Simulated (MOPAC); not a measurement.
Single-point calculation of PBr3 (charge +1)

System: PBr3 (phosphorus tribromide), charge +1, multiplicity 2.
Method: PM6-D3H4, unrestricted, dispersion D3H4 (MOPAC 23.2.5).

The geometry was optimised with PM6-D3H4.

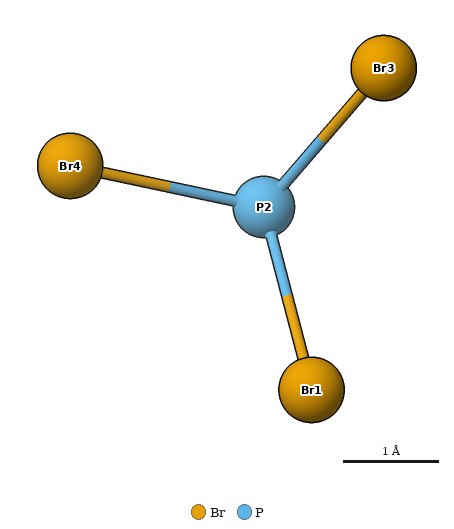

Figure 1. The structure as given in the input (ball-and-stick view, seen on its broad side; atoms are numbered from 1 in the order of the input). Bond lengths as drawn: Br–P 2.20 Å.

### Input (input.mop)
```
1SCF DOUBLET DISP CHARGE=1 PM6-D3H4 AUX(PRECISION=9) THREADS=1
Br3P charge 1

Br -0.201819 1 0.449031 1 1.958256 1
P -0.547909 1 -0.359046 1 -0.053403 1
Br 1.283477 1 -1.474782 1 -0.523151 1
Br -0.482001 1 1.394300 1 -1.372789 1
```

Run on 1 thread of Arm Neoverse N1, 98 GiB of memory available, shared host.

Launched with:
```bash
mopac input.mop
```

### Log
```
MOPAC v23.2.5
PM6-D3H4 CALCULATION RESULTS

 *  PM6-D3H4   - CORRECT DISPERSION AND HYDROGEN BOND TERMS USING THE D3H4 METHOD
 *  DOUBLET    - SPIN STATE DEFINED AS A DOUBLET
 *
 *
 *
 *                 CHARGE ON SYSTEM = +1
 *
 *
 *
 *  1SCF       - DO 1 SCF AND THEN STOP
 *  THREADS=1  - MULTI-THREADING NOT USED
 *  AUX        - OUTPUT AUXILIARY INFORMATION
 *  DISP       - PRINT DISPERSION AND HYDROGEN BOND ENERGIES
1SCF DOUBLET DISP CHARGE=1 PM6-D3H4 AUX(PRECISION=9) THREADS=1
 Br3P charge 1

   ATOM   CHEMICAL          X               Y               Z
  NUMBER   SYMBOL      (ANGSTROMS)     (ANGSTROMS)     (ANGSTROMS)

     1      Br         -0.20181900  *   0.44903100  *   1.95825600  *
     2       P         -0.54790900  *  -0.35904600  *  -0.05340300  *
     3      Br          1.28347700  *  -1.47478200  *  -0.52315100  *
     4      Br         -0.48200100  *   1.39430000  *  -1.37278900  *

          CARTESIAN COORDINATES

    NO.       ATOM           X           Y           Z

     1        Br         -0.2018      0.4490      1.9583
     2         P         -0.5479     -0.3590     -0.0534
     3        Br          1.2835     -1.4748     -0.5232
     4        Br         -0.4820      1.3943     -1.3728

           Empirical Formula: Br3 P  =     4 atoms

      MOLECULAR POINT GROUP   :   C3v

 DOUBLET STATE CALCULATION

          UHF CALCULATION, NO. OF ALPHA ELECTRONS =   13
                           NO. OF BETA  ELECTRONS =   12

 -------------------------------------------------------------------------------
 1SCF DOUBLET DISP CHARGE=1 PM6-D3H4 AUX(PRECISION=9) THREADS=1
 Br3P charge 1

     1SCF WAS SPECIFIED, SO BFGS WAS NOT USED
     SCF FIELD WAS ACHIEVED

                              PM6-D3H4 CALCULATION

          FINAL HEAT OF FORMATION =        172.18069 KCAL/MOL =     720.40401 KJ/MOL

          TOTAL ENERGY            =     -18905.92656 KCAL/MOL = ELECTRONIC ENERGY + CORE-CORE REPULSION
          ENERGY OF ATOMS         =      19078.13760 KCAL/MOL
                              SUM =        172.21105 KCAL/MOL
          DISPERSION ENERGY       =         -0.03036 KCAL/MOL
                              SUM =        172.18069 KCAL/MOL = FINAL HEAT OF FORMATION

          TOTAL ENERGY            =       -819.83857 EV
          ELECTRONIC ENERGY       =      -1912.02531 EV
          CORE-CORE REPULSION     =       1092.18674 EV
          COSMO AREA              =        138.40 SQUARE ANGSTROMS
          COSMO VOLUME            =        133.11 CUBIC ANGSTROMS

          IONIZATION POTENTIAL    =         15.505266 EV
          ALPHA SOMO LUMO (EV)    =        -15.505 -6.585
          BETA  SOMO LUMO (EV)    =        -15.923 -9.178
          NO. OF ALPHA ELECTRONS  =         13
          NO. OF BETA  ELECTRONS  =         12
          MOLECULAR WEIGHT        =        270.6858         POINT GROUP:  C3v

          MOLECULAR DIMENSIONS (Angstroms)

            Atom       Atom       Distance
           Br     4   Br     3     3.47425
           Br     3   Br     1     3.00809
           Br     3    P     2     0.89270

          SCF CALCULATIONS        =          1

          WALL-CLOCK TIME         =      0.023 SECONDS
          COMPUTATION TIME        =      0.024 SECONDS

   ATOM   CHEMICAL          X               Y               Z
  NUMBER   SYMBOL      (ANGSTROMS)     (ANGSTROMS)     (ANGSTROMS)

     1      Br         -0.20181900  *   0.44903100  *   1.95825600  *
     2       P         -0.54790900  *  -0.35904600  *  -0.05340300  *
     3      Br          1.28347700  *  -1.47478200  *  -0.52315100  *
     4      Br         -0.48200100  *   1.39430000  *  -1.37278900  *

                             CARTESIAN COORDINATES

   1   Br       -0.201819000     0.449031000     1.958256000
   2    P       -0.547909000    -0.359046000    -0.053403000
   3   Br        1.283477000    -1.474782000    -0.523151000
   4   Br       -0.482001000     1.394300000    -1.372789000

           Empirical Formula: Br3 P  =     4 atoms

      MOLECULAR POINT GROUP   :   C3v

          ALPHA EIGENVALUES
 -32.05351 -31.86467 -31.86431 -27.20830 -21.16524 -21.16395 -19.70433 -17.30861
 -17.30771 -16.11582 -16.11495 -16.00256 -15.50527  -6.58479  -6.15440  -6.15362
  99.31665  99.31796  99.32672 103.00835 103.17637 103.17813 104.83680 106.63724
 106.63835 106.99754 106.99883 107.47325 107.73916 107.74146 108.99312 117.20978
 117.21069 118.62492 120.08603 120.08681

           BETA EIGENVALUES
 -31.48491 -31.11294 -31.11275 -26.62513 -20.85033 -20.84917 -18.66147 -16.82167
 -16.82073 -15.98174 -15.98096 -15.92314  -9.17800  -6.37374  -5.66073  -5.65978
  99.68960  99.69085  99.70781 103.42495 103.74981 103.75165 105.54446 106.94870
 106.94982 107.41578 107.41701 107.87028 107.87236 108.04375 108.93909 118.05932
 118.06022 119.72521 120.85828 120.85897

              NET ATOMIC CHARGES AND DIPOLE CONTRIBUTIONS

  ATOM NO.   TYPE          CHARGE      No. of ELECS.   s-Pop       p-Pop       d-Pop
    1         Br           0.098299        6.9017     1.98554     4.90776     0.00840
    2          P           0.704967        4.2950     1.50653     2.75114     0.03736
    3         Br           0.098336        6.9017     1.98554     4.90772     0.00840
    4         Br           0.098397        6.9016     1.98554     4.90766     0.00840
 DIPOLE           X         Y         Z       TOTAL
 POINT-CHG.    -2.121    -1.367    -0.211     2.532
 HYBRID         0.976     0.629     0.097     1.166
 SUM           -1.145    -0.737    -0.114     1.367

          ATOMIC ORBITAL ELECTRON POPULATIONS

     Atom    s        px        py        pz      x^2-y^2     xz        z^2       yz        xy
    1 Br   1.98554   1.84846   1.79778   1.26151   0.00026   0.00173   0.00339   0.00264   0.00038
    2  P   1.50653   0.92926   0.91565   0.90622   0.00645   0.00703   0.00852   0.00887   0.00650
    3 Br   1.98554   1.24938   1.73681   1.92152   0.00201   0.00141   0.00117   0.00092   0.00288
    4 Br   1.98554   1.87715   1.36538   1.66512   0.00171   0.00068   0.00156   0.00318   0.00127

                    (SZ)    =    0.500000
                    (S**2)  =    0.769749

          ATOMIC ORBITAL SPIN POPULATIONS

    Atom   Total    s     px     py     pz   x^2-y^2  xz     z^2    yz     xy
         Atomic
    1 Br  0.1614  0.000  0.106  0.064 -0.009 -0.000  0.000  0.000 -0.000  0.000
    2  P  0.5156  0.157  0.274  0.102 -0.018 -0.000 -0.000  0.000 -0.000  0.000
    3 Br  0.1615  0.000  0.185 -0.019 -0.005  0.000 -0.000 -0.000  0.000  0.000
    4 Br  0.1615  0.000  0.088  0.091 -0.018 -0.000  0.000  0.000 -0.000  0.000

 *                    *
 * JOB ENDED NORMALLY *
 *                    *

 TOTAL JOB TIME:             0.04 SECONDS

 == MOPAC DONE ==
```

### Results in brief

- outcome: converged
- total energy: −30.128512 hartree
- dispersion energy: −0.000048 hartree
- heat of formation: 172.18 kcal/mol
- basis functions: 36
- ⟨S²⟩: 0.770
- peak memory: 0.089 GiB

### Notes

MOPAC's energies along a path are heats of formation.
